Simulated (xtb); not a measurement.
Run report: C2H9BSSi (charge +1), energy and gradient calculation

System: C2H9BSSi, charge +1, multiplicity 2.
Method: GFN0-xTB (xtb 6.7.1).

The geometry is that of the parent species in another charge or spin state. The geometry comes from this level: GFN2-xTB.

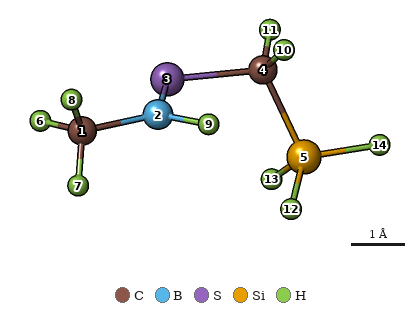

The input geometry (ball-and-stick view, seen at a tilt; atoms are numbered from 1 in the order of the input). Bond lengths as drawn: B–C 1.58 Å, B–H 1.17 Å, B–S 1.76 Å, C–H 1.09 Å, C–S 1.84 Å, C–Si 1.90 Å and H–Si 1.46 Å.

## Input file (struc.xyz)
```
14
C2H9BSSi
C     -1.79952     0.91168     1.91871
B     -0.76448     0.09313     1.05668
S      0.74728     0.84516     0.56324
C      1.59316    -0.46670    -0.40333
Si     0.94580    -0.50115    -2.19354
H     -1.49445     1.93902     2.10456
H     -2.77560     0.93630     1.43481
H     -1.95904     0.43500     2.88593
H     -0.96716    -1.01963     0.74698
H      1.44709    -1.40969     0.11705
H      2.65145    -0.21805    -0.36406
H     -0.48571    -0.80408    -2.17360
H      1.18058     0.81056    -2.79210
H      1.68061    -1.55156    -2.90133
```

Run on 1 thread of Intel Xeon @ 2.50GHz (Skylake/Cascade Lake), 96 GiB of memory available, shared host.

Launched with:
```bash
xtb struc.xyz --gfn 0 --grad -c 1 -u 1 --parallel 1 > struc.out
```

## The program's output
```
* xtb version 6.7.1
   ID    Z sym.   atoms
    1    6 C      1, 4
    2    5 B      2
    3   16 S      3
    4   14 Si     5
    5    1 H      6-14

           -------------------------------------------------
          |                Calculation Setup                |
           -------------------------------------------------

          program call               : xtb struc.xyz --gfn 0 --grad -c 1 -u 1 --parallel 1
          coordinate file            : struc.xyz
          omp threads                :                     1

           -------------------------------------------------
          |                 G F N 0 - x T B                 |
           -------------------------------------------------

      * Hamiltonian:
        H0-scaling (s, p, d)           2.000000    2.486800    2.270000
        zeta-weighting                 1.000000
      * Dispersion:
        s8                             2.850000
        a1                             0.800000
        a2                             4.600000
        s9                             0.000000
      * Repulsion:
        kExp                           1.500000
        rExp                           1.000000
      * Coulomb:
        alpha                          0.000000
        third order                    atomic
        anisotropic                    false
      * Polar bond correction:
        rad-shift                      0.053700
        strength                      -0.012900
        en-exp                         3.484700
        en-scale                       0.509700

          ...................................................
          :                      SETUP                      :
          :.................................................:
          :  # basis functions                  50          :
          :  # atomic orbitals                  48          :
          :  # shells                           30          :
          :  # electrons                        29          :
          :  electronic temp.          300.0000000     K    :
          :  accuracy                    1.0000000          :
          :  -> integral cutoff          0.2500000E+02      :
          :  -> integral neglect         0.1000000E-07      :
          ...................................................
  Checking positiv definite overlap ...  done.

         #    Occupation            Energy/Eh            Energy/eV
      -------------------------------------------------------------
         1        2.0000           -0.7431604             -20.2224
       ...           ...                  ...                  ...
         9        2.0000           -0.4964503             -13.5091
        10        2.0000           -0.4757121             -12.9448
        11        2.0000           -0.4747399             -12.9183
        12        2.0000           -0.4630031             -12.5990
        13        2.0000           -0.4518411             -12.2952
        14        2.0000           -0.4374967             -11.9049
        15        1.0000           -0.4022880             -10.9468 (HOMO)
        16                         -0.2426231              -6.6021 (LUMO)
        17                         -0.2267164              -6.1693
        18                         -0.2224663              -6.0536
        19                         -0.2204871              -5.9998
        20                         -0.2045870              -5.5671
       ...                                ...                  ...
        48                          0.8509210              23.1547
      -------------------------------------------------------------
                  HL-Gap            0.1596650 Eh            4.3447 eV
             Fermi-level            0.0000000 Eh            0.0000 eV

 EHT (total)                   0 d,  0 h,  0 min,  0.005 sec
 EHT setup                      ...        0 min,  0.000 sec (  1.666%)
 Coordination number            ...        0 min,  0.000 sec (  0.747%)
 EEQ model density              ...        0 min,  0.000 sec (  1.308%)
 D4 Dispersion                  ...        0 min,  0.000 sec (  3.130%)
 Integral evaluation            ...        0 min,  0.002 sec ( 30.941%)
 Cholesky factorization         ...        0 min,  0.000 sec (  1.066%)
 Zeroth order Hamiltonian       ...        0 min,  0.001 sec ( 10.340%)
 Gradient calculation           ...        0 min,  0.003 sec ( 47.299%)

         :::::::::::::::::::::::::::::::::::::::::::::::::::::
         ::                     SUMMARY                     ::
         :::::::::::::::::::::::::::::::::::::::::::::::::::::
         :: total energy             -13.950804484775 Eh    ::
         :: gradient norm              0.053059939388 Eh/a0 ::
         :: HOMO-LUMO gap              4.344704579285 eV    ::
         ::.................................................::
         :: H0 energy                -15.414406346984 Eh    ::
         :: repulsion energy           0.190263023776 Eh    ::
         :: electrostat energy         1.289410483200 Eh    ::
         :: -> Gsolv                   0.000000000000 Eh    ::
         ::    -> Gsasa                0.000000000000 Eh    ::
         ::    -> Gshift               0.000000000000 Eh    ::
         :: dispersion energy         -0.003387162066 Eh    ::
         :: short-range corr.         -0.012684482701 Eh    ::
         :: add. restraining           0.000000000000 Eh    ::
         :: total charge               1.000000000000 e     ::
         :::::::::::::::::::::::::::::::::::::::::::::::::::::

           -------------------------------------------------
          |                Property Printout                |
           -------------------------------------------------

    * Orbital Energies and Occupations

         #    Occupation            Energy/Eh            Energy/eV
      -------------------------------------------------------------
         1        2.0000           -0.7431604             -20.2224
       ...           ...                  ...                  ...
         3        2.0000           -0.6219497             -16.9241
         4        2.0000           -0.5944282             -16.1752
         5        2.0000           -0.5411918             -14.7266
         6        2.0000           -0.5333334             -14.5127
         7        2.0000           -0.5274274             -14.3520
         8        2.0000           -0.5149281             -14.0119
         9        2.0000           -0.4964503             -13.5091
        10        2.0000           -0.4757121             -12.9448
        11        2.0000           -0.4747399             -12.9183
        12        2.0000           -0.4630031             -12.5990
        13        2.0000           -0.4518411             -12.2952
        14        2.0000           -0.4374967             -11.9049
        15        1.0000           -0.4022880             -10.9468 (HOMO)
        16                         -0.2426231              -6.6021 (LUMO)
        17                         -0.2267164              -6.1693
        18                         -0.2224663              -6.0536
        19                         -0.2204871              -5.9998
        20                         -0.2045870              -5.5671
        21                         -0.1510915              -4.1114
        22                         -0.1314108              -3.5759
        23                         -0.1248082              -3.3962
        24                         -0.1045398              -2.8447
        25                         -0.1025646              -2.7909
        26                         -0.0974936              -2.6529
       ...                                ...                  ...
        48                          0.8509210              23.1547
      -------------------------------------------------------------
                  HL-Gap            0.1596650 Eh            4.3447 eV
             Fermi-level            0.0000000 Eh            0.0000 eV

     #   Z          covCN         q      C6AA      α(0)
     1   6 C        3.682    -0.348    31.405     8.116
     2   5 B        2.739    -0.052    38.212    10.089
     3  16 S        1.969     0.152   132.547    19.411
     4   6 C        3.691    -0.466    34.925     8.554
     5  14 Si       3.720     0.513   136.844    21.617
     6   1 H        0.925     0.209     1.054     1.606
     7   1 H        0.925     0.206     1.067     1.615
     8   1 H        0.925     0.212     1.039     1.594
     9   1 H        0.938     0.140     1.461     1.890
    10   1 H        0.925     0.209     1.053     1.605
    11   1 H        0.925     0.228     0.967     1.538
    12   1 H        0.918    -0.014     3.311     2.846
    13   1 H        0.919     0.003     3.014     2.715
    14   1 H        0.918     0.006     2.950     2.686

 Mol. C6AA /au·bohr⁶  :       2733.628759
 Mol. C8AA /au·bohr⁸  :     102030.617694
 Mol. α(0) /au        :         85.881511

Wiberg/Mayer (AO) data.
largest (>0.10) Wiberg bond orders for each atom

 ---------------------------------------------------------------------------
     #   Z sym  total        # sym  WBO       # sym  WBO       # sym  WBO
 ---------------------------------------------------------------------------
     1   6 C    3.889 --     6 H    0.980     7 H    0.970     8 H    0.968
                             2 B    0.953
     2   5 B    2.877 --     3 S    0.963     1 C    0.953     9 H    0.879
     3  16 S    2.379 --     4 C    1.231     2 B    0.963     5 Si   0.133
     4   6 C    3.919 --     3 S    1.231    11 H    0.941    10 H    0.939
                             5 Si   0.743
     5  14 Si   3.630 --    12 H    0.890    13 H    0.890    14 H    0.888
                             4 C    0.743     3 S    0.133
     6   1 H    0.982 --     1 C    0.980
     7   1 H    0.986 --     1 C    0.970
     8   1 H    0.986 --     1 C    0.968
     9   1 H    0.889 --     2 B    0.879
    10   1 H    0.981 --     4 C    0.939
    11   1 H    0.986 --     4 C    0.941
    12   1 H    0.910 --     5 Si   0.890
    13   1 H    0.910 --     5 Si   0.890
    14   1 H    0.910 --     5 Si   0.888
 ---------------------------------------------------------------------------

Topologies differ in total number of bonds
Writing topology from bond orders to xtbtopo.mol

 dipole moment from electron density (au)
     X       Y       Z
   1.3814   0.2798   0.3201  total (Debye):    3.674

           -------------------------------------------------
          | TOTAL ENERGY              -13.950804484775 Eh   |
          | GRADIENT NORM               0.053059939388 Eh/α |
          | HOMO-LUMO GAP               4.344704579285 eV   |
           -------------------------------------------------

------------------------------------------------------------------------
------------------------------------------------------------------------
 total:
 *  cpu-time:     0 d,  0 h,  0 min,  0.018 sec
 * ratio c/w:     1.000 speedup
 SCF:
 *  cpu-time:     0 d,  0 h,  0 min,  0.005 sec
 * ratio c/w:     1.000 speedup
```

## Standard error
```
normal termination of xtb
```

## Key numbers

- outcome: converged
- electrons treated: 29
- total energy: −13.950804 hartree
- dispersion energy: −0.003387 hartree
- basis functions: 50
- largest force: 1.967 eV/Å
- peak memory: 0.069 GiB
